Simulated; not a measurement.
# H₂OSi: what the fields show

```xyz
4

H    -1.1905    0.2083    0.8281
O    -0.0673   -0.1861   -1.5401
Si   -0.0015   -0.0042   -0.0367
H     1.2594   -0.0179    0.7487
```

The product side of a reaction path; geometry: PBE0-D4/def2-TZVP.

Theory: RKS PBE0-D4/def2-TZVPP.

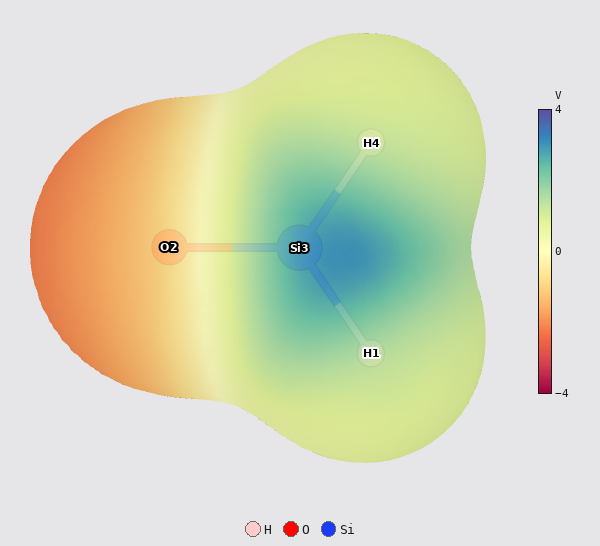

Figure 1. The molecular electrostatic potential painted on the density surface at 0.002 e/bohr³, seen across its widest extent; red is negative and blue positive.

> Which sites attract a positive test charge, and which a negative one?

A positive charge is drawn to the negative regions and a negative charge to the positive ones. The most negative region (about −2.1 V, or −48 kcal/mol for a unit charge) lies over O2, the most positive (about +3.0 V, or +69 kcal/mol for a unit charge) over Si3. O2 is a likely acceptor of a hydrogen bond.

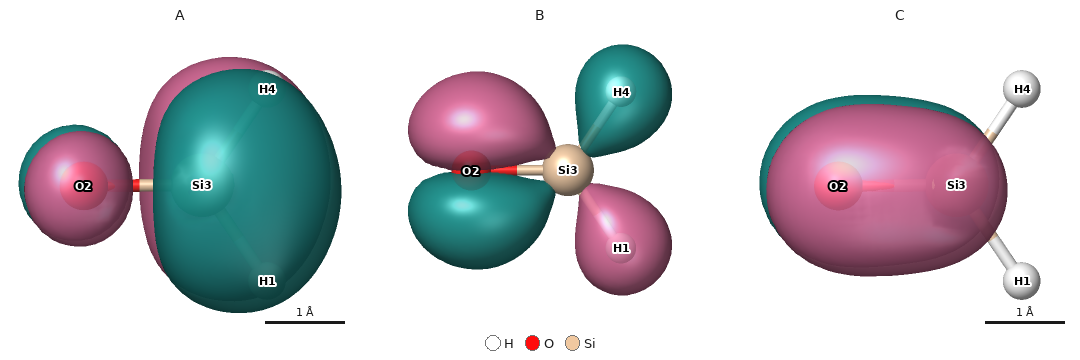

Figure 2. Three frontier orbitals at ±0.1 Å⁻³ᐟ² (teal and pink are the two phases), in no order.

> Order the three orbitals by energy and name them.

C is the HOMO−1 (−9.16 eV). Its weight (Hirshfeld) is mainly on O2 (about 70 %) and Si3 (about 30 %); it changes sign across the molecular plane (π type); π-bonding across O2–Si3. B is the HOMO (−8.28 eV). By Hirshfeld shares it lies mainly on O2 (about 70 %), Si3 (about 15 %), H1 (about 5 %) and H4 (about 5 %); it is symmetric in the molecular plane (an in-plane orbital: σ, lone-pair or in-plane π type). A is the LUMO (−2.22 eV). It lies mainly on Si3 (about 70 %), O2 (about 15 %), H1 (about 5 %) and H4 (about 5 %); it changes sign across the molecular plane (π type).

> What is the HOMO–LUMO gap?

6.06 eV between the orbital energies.

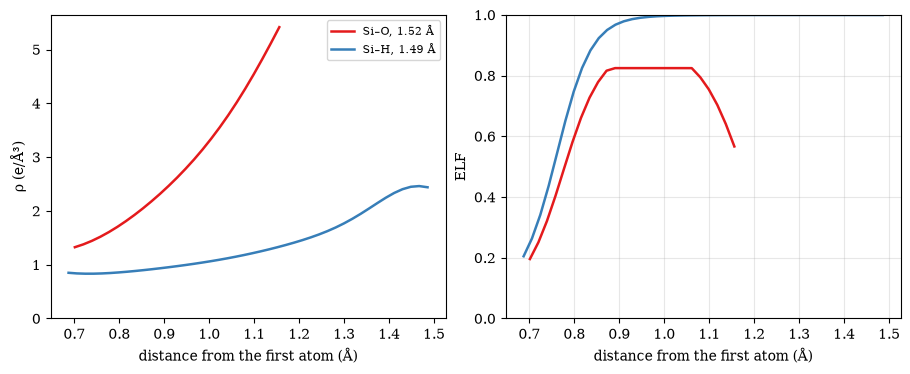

Figure 3. Total electron density and electron localisation function along straight lines between neighbouring atoms. The curves leave out the atomic cores.

> Compare the contacts.

Si–O (1.52 Å): ρ is about 1.5 e/Å³ halfway; the ELF peaks at about 0.80 between the atoms (a short, strongly polar bond).
Si–H (1.49 Å): ρ at the midpoint is about 0.83 e/Å³; the ELF climbs to about 1 towards the hydrogen, as it does in any bond to H.

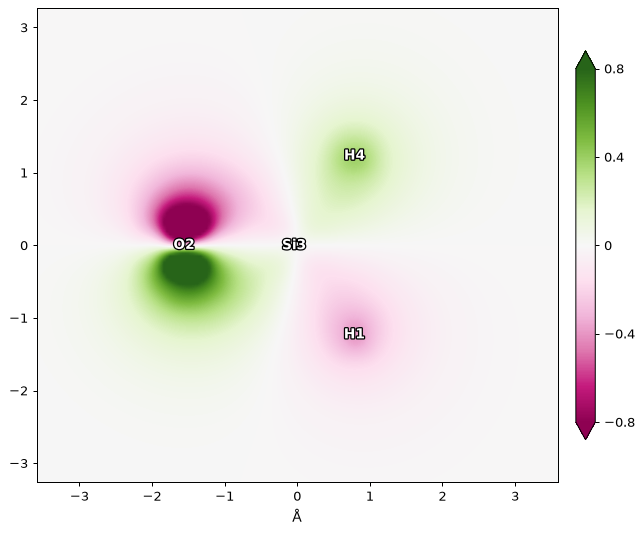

Figure 4. The HOMO on the molecular plane (values in Å⁻³ᐟ²; the overall sign is arbitrary).

> Where does this orbital lie, and at what energy?

By Hirshfeld shares it lies mainly on O2 (about 70 %), Si3 (about 15 %), H1 (about 5 %) and H4 (about 5 %); it is symmetric in the molecular plane (an in-plane orbital: σ, lone-pair or in-plane π type). Its energy is −8.28 eV.

The PBE0-D4/def2-TZVPP run behind this (4 atoms in its input) took 0.9 s (wall time) on 2 threads of Intel Xeon Platinum 8488C. Launch command: `dft run in.yaml --threads 2 --pin off --events-out ev --progress --plain --max-ram 4352MiB`. The host was shared, and the program was a development build.
